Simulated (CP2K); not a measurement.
# HOF (hypofluorous acid): Pade/SZV-MOLOPT-SR-GTH (core potential)

Aim: the vertical singlet–triplet gap of HOF (hypofluorous acid) at Pade/SZV-MOLOPT-SR-GTH (core potential), from 2 runs. 

The calculation is run with CP2K 2026.2.

3 further runs of the same task are left out: 3 set aside as unsound or not needed.

### 1 Starting point

HOF: 3 atoms, total charge 0, spin state singlet. SMILES: `OF`. The coordinates come from a PBE0-D4/def2-TZVP relaxation.

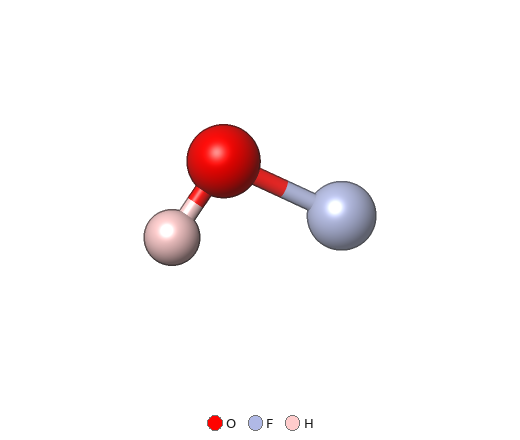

The structure, seen from a chosen angle (oxygen red, fluorine light blue, hydrogen pink).

### 2 A single-point energy at Pade/SZV-MOLOPT-SR-GTH (core potential)

molecule.xyz reads:

```xyz
3

O      0.430590    -0.210340     0.216330
F     -0.221910     1.014620    -0.010980
H     -0.208690    -0.804280    -0.205350
```

molecule.inp reads:

```
&GLOBAL
    PROJECT_NAME molecule
    RUN_TYPE ENERGY
    PRINT_LEVEL MEDIUM
&END

&FORCE_EVAL
    METHOD QS
    &DFT
        BASIS_SET_FILE_NAME BASIS_MOLOPT
        POTENTIAL_FILE_NAME GTH_POTENTIALS
        CHARGE 0
        MULTIPLICITY 1
        &QS
            METHOD GPW
            EPS_DEFAULT 1.0E-10
        &END
        &MGRID
            CUTOFF 400
            REL_CUTOFF 50
            NGRIDS 4
        &END
        &POISSON
            PERIODIC NONE
            POISSON_SOLVER MULTIPOLE
        &END
        &SCF
            SCF_GUESS ATOMIC
            EPS_SCF 1.0E-06
            MAX_SCF 150
            ADDED_MOS 10
            &DIAGONALIZATION
                ALGORITHM STANDARD
            &END
            &MIXING
                METHOD PULAY_MIXING
                ALPHA 0.2
                NBUFFER 4
            &END
        &END
        &XC
            &XC_FUNCTIONAL PADE
            &END
        &END
        &PRINT
            &MOMENTS
                PERIODIC F
                REFERENCE COM
                MAX_MOMENT 1
            &END
            &MO ON
                ENERGIES T
                OCCUPATION_NUMBERS T
                NDIGITS 6
                &EACH
                    QS_SCF 0
                &END
                ADD_LAST NUMERIC
            &END
            &HIRSHFELD OFF
            &END
        &END
    &END
    &SUBSYS
        &CELL
            ABC [angstrom] 7.7 8.8 7.4
            PERIODIC NONE
        &END
        &TOPOLOGY
            COORD_FILE_NAME molecule.xyz
            COORD_FILE_FORMAT XYZ
            &CENTER_COORDINATES
            &END
        &END
        &KIND O
            BASIS_SET SZV-MOLOPT-SR-GTH-q6
            POTENTIAL GTH-PADE-q6
        &END
        &KIND F
            BASIS_SET SZV-MOLOPT-SR-GTH-q7
            POTENTIAL GTH-PADE-q7
        &END
        &KIND H
            BASIS_SET SZV-MOLOPT-SR-GTH-q1
            POTENTIAL GTH-PADE-q1
        &END
    &END
&END
```

The run is started by

```bash
$ OMP_NUM_THREADS=1 cp2k.psmp -i molecule.inp -o molecule.out
```

Log, cut to the lines that bear on the results:

```text
CP2K| version string:                                       CP2K version 2026.2
[...]
 GLOBAL| Method name                                                        CP2K
[...]
 GLOBAL| Run type                                                         ENERGY
[...]
 *** WARNING in qs_environment.F:2210 :: More added MOs requested than     ***
 *** available. The full set of unoccupied MOs will be used. Use           ***
 *** 'ADDED_MOS -1' to always use all available MOs and to get rid of this ***
[...]
 DFT| Spin restricted Kohn-Sham (RKS) calculation                            RKS
 DFT| Multiplicity                                                             1
[...]
 DFT| Charge                                                                   0
[...]
 FUNCTIONAL| PADE:
 QS| Method:                                                                 GPW
[...]
 QS| Density cutoff [a.u.]:                                                200.0
[...]
 QS| Relative density cutoff [a.u.]:                                        25.0
[...]
                             - Atoms:                                          3
[...]
                             - Spherical basis functions:                      9
[...]
 Number of electrons:                                                         14
[...]
     1 NoMix/Diag. 0.20E+00    0.2     0.80778524       -40.6126872427 -4.06E+01
[...]
    14 Pulay/Diag. 0.20E+00    0.2     0.00000099       -40.5727557808 -3.18E-06
  *** SCF run converged in    14 steps ***
[...]
  Overlap energy of the core charge distribution:               0.00000002859337
  Self energy of the core charge distribution:               -105.67681281612087
  Core Hamiltonian energy:                                     29.98922547975186
  Hartree energy:                                              43.34223824838310
  Exchange-correlation energy:                                 -8.22740672140098
  Total energy:                                               -40.57275578079354
[...]
                     Mulliken Population Analysis
 #  Atom  Element  Kind  Atomic population                           Net charge
       1     O        1          6.305074                             -0.305074
       2     F        2          7.125697                             -0.125697
       3     H        3          0.569230                              0.430770
 # Total charge                             14.000000                 -0.000000
[...]
  Dipole moment [Debye]
    X= -0.1201371E+01 Y= -0.1725579E+01 Z= -0.8600753E+00  Total=      2.2717053
 ENERGY| Total FORCE_EVAL ( QS ) energy [hartree]            -40.572755780793543
[...]
```

Wall time 3.9 s (1 thread of Arm Neoverse V1, shared host); peak memory 0.58 GiB.

### 3 The triplet

molecule.xyz is that of step 2.

molecule.inp reads:

```
&FORCE_EVAL
   METHOD Quickstep
   &DFT
      BASIS_SET_FILE_NAME BASIS_MOLOPT
      POTENTIAL_FILE_NAME GTH_POTENTIALS
      MULTIPLICITY 3
      UKS T
      &QS
         METHOD GPW
         EPS_DEFAULT 1.0E-10
      &END QS
      &MGRID
         CUTOFF 400
         REL_CUTOFF 50
         NGRIDS 4
      &END MGRID
      &POISSON
         PERIODIC NONE
         POISSON_SOLVER MULTIPOLE
      &END POISSON
      &SCF
         SCF_GUESS ATOMIC
         EPS_SCF 1.0E-06
         MAX_SCF 40
         &OT
            MINIMIZER CG
            PRECONDITIONER FULL_ALL
         &END OT
         &OUTER_SCF
            EPS_SCF 1.0E-06
            MAX_SCF 8
         &END OUTER_SCF
      &END SCF
      &XC
         &XC_FUNCTIONAL PADE
         &END XC_FUNCTIONAL
      &END XC
      &PRINT
         &MOMENTS
            PERIODIC F
            REFERENCE COM
            MAX_MOMENT 1
         &END MOMENTS
         &MO_CUBES
            NLUMO 3
            NHOMO -1
            WRITE_CUBE F
         &END MO_CUBES
         &HIRSHFELD OFF
         &END HIRSHFELD
      &END PRINT
   &END DFT
   &SUBSYS
      &CELL
         ABC 7.7 8.8 7.4
         PERIODIC NONE
      &END CELL
      &TOPOLOGY
         COORD_FILE_NAME molecule.xyz
         COORD_FILE_FORMAT XYZ
         &CENTER_COORDINATES
         &END CENTER_COORDINATES
      &END TOPOLOGY
      &KIND O
         BASIS_SET SZV-MOLOPT-SR-GTH-q6
         POTENTIAL GTH-PADE-q6
      &END KIND
      &KIND F
         BASIS_SET SZV-MOLOPT-SR-GTH-q7
         POTENTIAL GTH-PADE-q7
      &END KIND
      &KIND H
         BASIS_SET SZV-MOLOPT-SR-GTH-q1
         POTENTIAL GTH-PADE-q1
      &END KIND
   &END SUBSYS
&END FORCE_EVAL

&GLOBAL
   PROJECT_NAME molecule
   RUN_TYPE ENERGY
   PRINT_LEVEL MEDIUM
&END GLOBAL
```

The run is started by

```bash
$ OMP_NUM_THREADS=1 cp2k.psmp -i molecule.inp -o molecule.out
```

Log, cut to the lines that bear on the results:

```text
CP2K| version string:                                       CP2K version 2026.2
[...]
 GLOBAL| Method name                                                        CP2K
[...]
 GLOBAL| Run type                                                         ENERGY
[...]
 DFT| Spin unrestricted (spin-polarized) Kohn-Sham calculation               UKS
 DFT| Multiplicity                                                             3
[...]
 DFT| Charge                                                                   0
[...]
 FUNCTIONAL| PADE:
 QS| Method:                                                                 GPW
[...]
 QS| Density cutoff [a.u.]:                                                200.0
[...]
 QS| Relative density cutoff [a.u.]:                                        25.0
[...]
                             - Atoms:                                          3
[...]
                             - Spherical basis functions:                      9
[...]
 Number of electrons:                                                          8
[...]
     1 OT CG       0.15E+00    0.3     0.13676041       -39.9730896317 -4.00E+01
[...]
    23 OT CG       0.13E+00    0.4     0.00000088       -40.4395902162 -2.83E-11
  *** SCF run converged in    23 steps ***
[...]
  Overlap energy of the core charge distribution:               0.00000002859337
  Self energy of the core charge distribution:               -105.67681281612087
  Core Hamiltonian energy:                                     30.67680570315665
  Hartree energy:                                              42.86322504748092
  Exchange-correlation energy:                                 -8.30280817928713
  Total energy:                                               -40.43959021617707
[...]
                     Mulliken Population Analysis
 #  Atom  Element  Kind  Atomic population (alpha,beta) Net charge  Spin moment
       1     O        1         3.728200     2.556746    -0.284945     1.171454
       2     F        2         3.999209     3.127660    -0.126868     0.871549
       3     H        3         0.272592     0.315594     0.411814    -0.043003
 # Total charge and spin        8.000000     6.000000    -0.000000     2.000000
[...]
  Dipole moment [Debye]
    X= -0.1064657E+01 Y= -0.1797208E+01 Z= -0.7921281E+00  Total=      2.2340358
[...]
 HOMO - LUMO gap [eV] :    1.409387
 ENERGY| Total FORCE_EVAL ( QS ) energy [hartree]            -40.439590216177066
[...]
```

Run time: 15 s. Hardware: 1 thread of Arm Neoverse V1, shared host; peak memory 0.47 GiB.

### 4 Summary of results

Level: Pade/SZV-MOLOPT-SR-GTH (core potential).

| quantity | value |
| --- | --- |
| singlet: total energy | -40.57276 Eh |
| singlet: dipole moment | 2.27 D |
| singlet: HOMO energy | -7.19 eV |
| singlet: LUMO energy | -3.09 eV |
| singlet: HOMO–LUMO gap | 4.10 eV |
| triplet: total energy | -40.43959 Eh |
| triplet: dipole moment | 2.23 D |
| triplet: HOMO energy (highest over α and β) | -2.74 eV |
| triplet: ⟨S²⟩ | 2.001 |
| vertical energy of the triplet above the singlet | 3.624 eV |

What this shows: At this shape the triplet lies 3.62 eV (84 kcal/mol) above the singlet. In a minimal basis such a difference can be off by several eV, whatever the method.
